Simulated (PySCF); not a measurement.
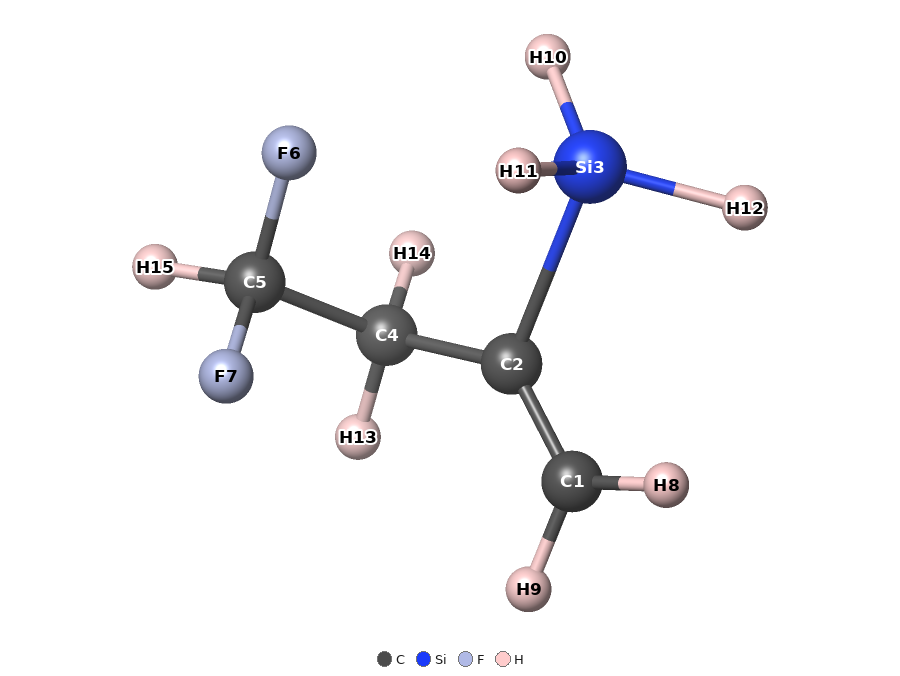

The species has charge +1 and is a spin doublet. The computed structure is the end point of a GFN2-xTB optimisation. No frequency run is at hand to confirm it as a minimum. Computed with UKS B3LYP, pcH-1 on C F H Si, non-relativistic (PySCF 2.14.0). Fermi-contact and spin-dipolar terms alone, no spin-orbit part.

**Which nucleus has the largest dipolar (anisotropic) hyperfine coupling?**

13C at C2: principal values −51.4, −42.6, 94.0 MHz.

List the isotropic and dipolar parts for the nuclei with the largest dipolar parts, one of each equivalent set.

```json
{"atom": "C2", "isotope": "13C", "a_iso (MHz)": "38.8", "dipolar part (MHz)": "−51.4, −42.6, 94.0"}
{"atom": "F6", "isotope": "19F", "a_iso (MHz)": "6.6", "dipolar part (MHz)": "−25.9, −24.7, 50.6"}
{"atom": "Si3", "isotope": "29Si", "a_iso (MHz)": "8.0", "dipolar part (MHz)": "−49.9, 23.3, 26.6"}
{"atom": "C1", "isotope": "13C", "a_iso (MHz)": "1.0", "dipolar part (MHz)": "−22.2, −15.1, 37.3"}
{"atom": "C4", "isotope": "13C", "a_iso (MHz)": "4.5", "dipolar part (MHz)": "−11.0, −8.7, 19.7"}
{"atom": "H9", "isotope": "1H", "a_iso (MHz)": "140.4", "dipolar part (MHz)": "−10.6, −7.5, 18.1"}
{"atom": "H8", "isotope": "1H", "a_iso (MHz)": "62.3", "dipolar part (MHz)": "−9.6, −8.3, 17.9"}
{"atom": "H14", "isotope": "1H", "a_iso (MHz)": "62.0", "dipolar part (MHz)": "−7.1, −6.0, 13.1"}
```

The geometry is semi-empirical. Around Si such bond lengths and angles can be off by a tenth of an ångström or more and by several degrees, and values that hang on the shape move with them.

The PySCF run behind this (15 atoms in its input) took 76 s of wall time on one thread of Arm Neoverse V2, with a peak memory of 0.97 GiB. The host was shared with other jobs, which can slow a run.
